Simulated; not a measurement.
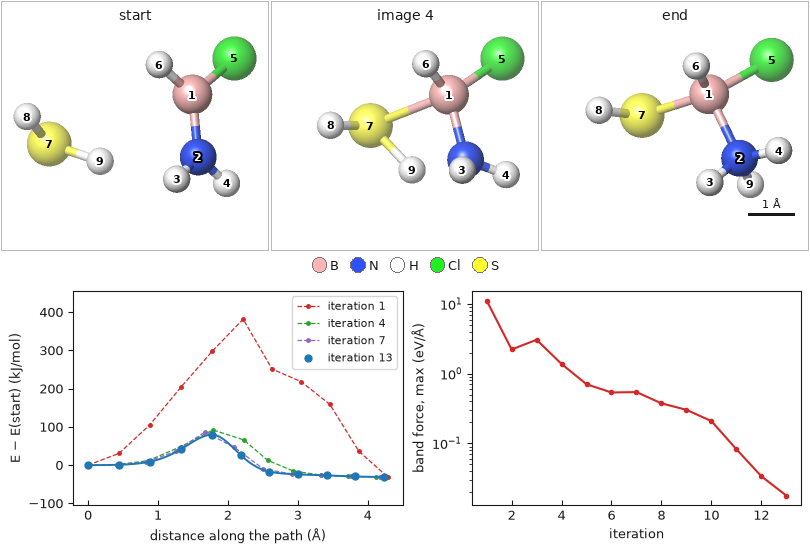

A nudged-elastic-band calculation for BNH₅SCl, made up at the start of BNH₃Cl and H$_{2}$S. Images are numbered from 0 (start) to 10 (end). The plot follows the band through its iterations. The picture is a ball-and-stick view, seen from a free direction.

These are results of RKS r2SCAN/def2-SVP, not measurements. Settings: 9 movable images; climbing image; force threshold 0.03 eV/Å; iteration limit 57; starting path through a guess of the saddle point.

Did the band converge, and can the barrier be trusted?

Answer. The run is converged, with reservations. The band converged in 13 iterations. The largest component of the band force went from 11 to 0.018 eV/Å. The climbing image converged on the top of the path. Its curvatures weren't checked. The first iteration put the highest image at 381.8 kJ/mol. The energy climbs by 79.6 kJ/mol to image 4 and then falls by 110.4 kJ/mol, so the end point sits at −30.8 kJ/mol.

Limits of the set-up: the start holds two separate molecules, 2.5 Å apart at their closest, whose relative position is a soft coordinate and is computed without a dispersion correction.

The run took 4.5 min on 2 threads of Arm Neoverse V2, with other jobs on the host, peak memory 0.15 GiB.
